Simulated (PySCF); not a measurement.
## What a change does: excited-state calculation on CF₂

System: CF₂ (Difluoromethylene).
Method of the first run: TDDFT CAM-B3LYP/aug-cc-pVTZ, vertical, gas phase, core orbitals frozen in the response (PySCF 2.14.0).

The geometry comes from this level: PBE0-D3(BJ)/def2-TZVP. Text and figures count atoms from 1; the logs count them from 0 in places.

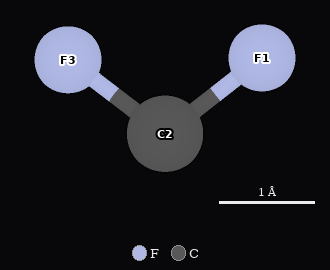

The structure (ball-and-stick view, seen on its broad side; atoms are numbered from 1 in the order of the input).

**Input, the first run**
```
{"job": {"kind": "uv", "xc": "CAM-B3LYP", "basis": "aug-cc-pVTZ", "ip": false, "dynamic": false}, "charge": 0, "multiplicity": 1}
F     -1.033824    -0.253472    -0.338703
C     -0.034815     0.458866     0.077631
F      1.016075    -0.233873    -0.232230
```

The first line tells a small driver script what to run in PySCF; the rest is the geometry in Å.

Command:
```bash
OMP_NUM_THREADS=1 python <driver script> task.json out
```

Hardware: 1 CPU thread, shared host.

**Output (the first run)**
```
coarse grid: 3264 points
cycle   1  E = -237.6622576988  dE =  3.879e-01  |g| = 6.752e-01  |ddm| = 2.814e+00
cycle   2  E = -237.6135699834  dE =  4.869e-02  |g| = 9.345e-01  |ddm| = 1.567e+00
cycle   3  E = -237.7385801197  dE = -1.250e-01  |g| = 5.837e-02  |ddm| = 8.870e-01
cycle   4  E = -237.7390553099  dE = -4.752e-04  |g| = 1.052e-02  |ddm| = 6.680e-02
cycle   5  E = -237.7390796622  dE = -2.435e-05  |g| = 2.077e-03  |ddm| = 2.005e-02
cycle   6  E = -237.7390813078  dE = -1.646e-06  |g| = 5.541e-04  |ddm| = 4.760e-03
final grid: 34416 points
cycle   7  E = -237.7354344097  dE = -2.517e-05  |g| = 3.550e-03  |ddm| = 3.965e-02
cycle   8  E = -237.7354334286  dE =  9.811e-07  |g| = 4.380e-03  |ddm| = 7.159e-03
cycle   9  E = -237.7354358938  dE = -2.465e-06  |g| = 2.433e-04  |ddm| = 4.009e-03
cycle  10  E = -237.7354359030  dE = -9.275e-09  |g| = 7.772e-05  |ddm| = 3.744e-04
cycle  11  E = -237.7354359039  dE = -8.833e-10  |g| = 3.479e-05  |ddm| = 1.101e-04
cycle  12  E = -237.7354359041  dE = -1.717e-10  |g| = 7.189e-06  |ddm| = 3.740e-05
converged SCF energy = -237.7354359041

Static polarisability (au): isotropic 16.528, principal 14.829 15.778 18.979

Singlet excitations
state   eV       nm        f      main configurations
  1   4.7927    258.7   0.03309   H->L 0.98
  2   8.3434    148.6   0.00000   H-1->L 0.99
  3   8.7092    142.4   0.02318   H->L+1 0.98
  4   8.9296    138.8   0.06069   H->L+2 0.92
  5   9.1658    135.3   0.05903   H->L+4 0.97
  6   9.1915    134.9   0.13861   H->L+3 0.98
  7  10.1779    121.8   0.07568   H-2->L 0.85
  8  11.1466    111.2   0.01127   H-3->L 0.98
  9  11.6694    106.2   0.00581   H->L+5 0.97
 10  11.7624    105.4   0.00318   H->L+6 0.44, H->L+8 0.23, H-4->L 0.16

Triplet excitations (Tamm-Dancoff, eV): 2.5033 8.0560 8.1563 8.3829
```

For the second run the input was changed thus:
```diff
-"xc": "CAM-B3LYP"
+"xc": "wB97X-D"
-"ip": false
+"ip": true
```

How does the second run compare with the first run?

The total energies belong to different methods, so their difference says nothing on which is more stable or more accurate. The HOMO goes from −10.45 to −10.83 eV. The LUMO goes from −1.10 to −0.33 eV. The dipole moment goes from 0.60 to 0.65 D. The lowest excitation goes from 4.79 to 4.83 eV. The strongest computed line goes from 9.19 to 9.12 eV (the strongest in each run, whichever transition that is). The functional changes from CAM-B3LYP to wB97X-D. The number of SCF iterations is the same.

**Output (the second run)**
```
coarse grid: 3264 points
cycle   1  E = -237.6479774064  dE =  3.742e-01  |g| = 6.781e-01  |ddm| = 2.755e+00
cycle   2  E = -237.6254115378  dE =  2.257e-02  |g| = 8.459e-01  |ddm| = 1.460e+00
cycle   3  E = -237.7263713474  dE = -1.010e-01  |g| = 5.263e-02  |ddm| = 7.892e-01
cycle   4  E = -237.7267799757  dE = -4.086e-04  |g| = 9.590e-03  |ddm| = 6.405e-02
cycle   5  E = -237.7268125605  dE = -3.258e-05  |g| = 1.997e-03  |ddm| = 2.176e-02
cycle   6  E = -237.7268150620  dE = -2.501e-06  |g| = 8.738e-04  |ddm| = 6.813e-03
final grid: 34416 points
cycle   7  E = -237.7272076243  dE = -6.166e-05  |g| = 6.978e-03  |ddm| = 4.333e-02
cycle   8  E = -237.7272067320  dE =  8.923e-07  |g| = 7.431e-03  |ddm| = 1.341e-02
cycle   9  E = -237.7272134754  dE = -6.743e-06  |g| = 6.388e-04  |ddm| = 6.862e-03
cycle  10  E = -237.7272135561  dE = -8.073e-08  |g| = 1.485e-04  |ddm| = 1.036e-03
cycle  11  E = -237.7272135636  dE = -7.474e-09  |g| = 7.162e-05  |ddm| = 3.510e-04
cycle  12  E = -237.7272135645  dE = -9.069e-10  |g| = 2.836e-05  |ddm| = 1.048e-04
converged SCF energy = -237.7272135645

Static polarisability (au): isotropic 16.526, principal 14.856 15.830 18.891

Singlet excitations
state   eV       nm        f      main configurations
  1   4.8329    256.5   0.03385   H->L 0.99
  2   8.3545    148.4   0.00000   H-1->L 0.99
  3   8.8444    140.2   0.01301   H->L+1 0.95
  4   8.9812    138.0   0.05493   H->L+2 0.92
  5   9.1176    136.0   0.13892   H->L+4 0.95
  6   9.1275    135.8   0.05242   H->L+3 0.97
  7  10.1985    121.6   0.07017   H-2->L 0.85
  8  11.1553    111.1   0.01121   H-3->L 0.98
  9  11.8315    104.8   0.00397   H-4->L 0.29, H->L+8 0.28, H->L+6 0.20
 10  11.8597    104.5   0.01225   H->L+5 0.96

Triplet excitations (Tamm-Dancoff, eV): 2.6548 8.0838 8.2612 8.5013
Vertical ionisation energy (delta-SCF) = 12.0498 eV
Vertical electron affinity (delta-SCF) = -0.3240 eV
```

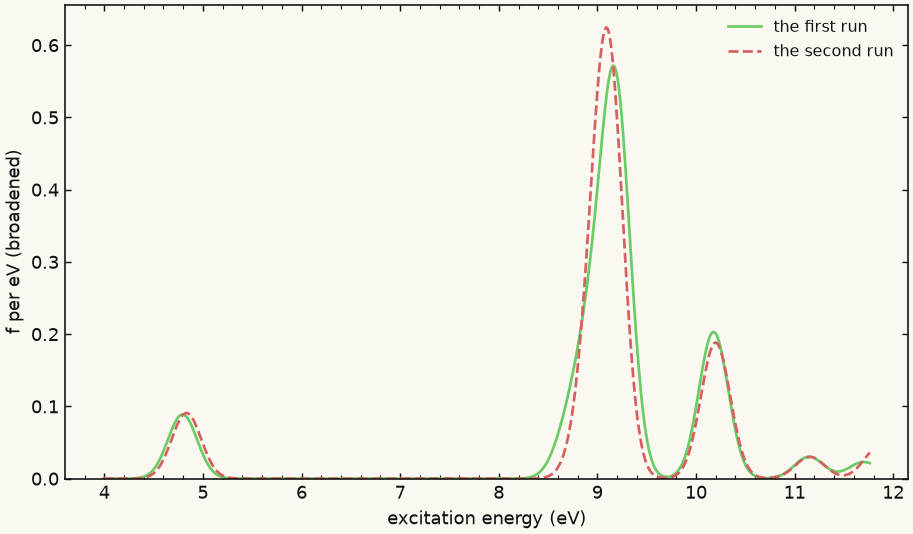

Absorption of the two runs from their computed states, each broadened by a Gaussian of 0.35 eV full width; the range ends where the shorter list of states ends.

**The two runs side by side**

| quantity | the first run | the second run |
| --- | --- | --- |
| outcome | converged | converged |
| total energy (hartree) | −237.735436 | −237.727214 |
| HOMO (eV) | −10.45 | −10.83 |
| LUMO (eV) | −1.10 | −0.33 |
| dipole moment (D) | 0.60 | 0.65 |
| lowest excitation (eV) | 4.79 | 4.83 |
| SCF iterations | 12 | 12 |
| strongest computed line (eV) | 9.19 | 9.12 |
| basis functions | 138 | 138 |
| wall time (shared host) | 4.2 s | 10 s |

Hardware for the timed runs behind this: one thread of Arm Neoverse V1. The machines were shared with other jobs.
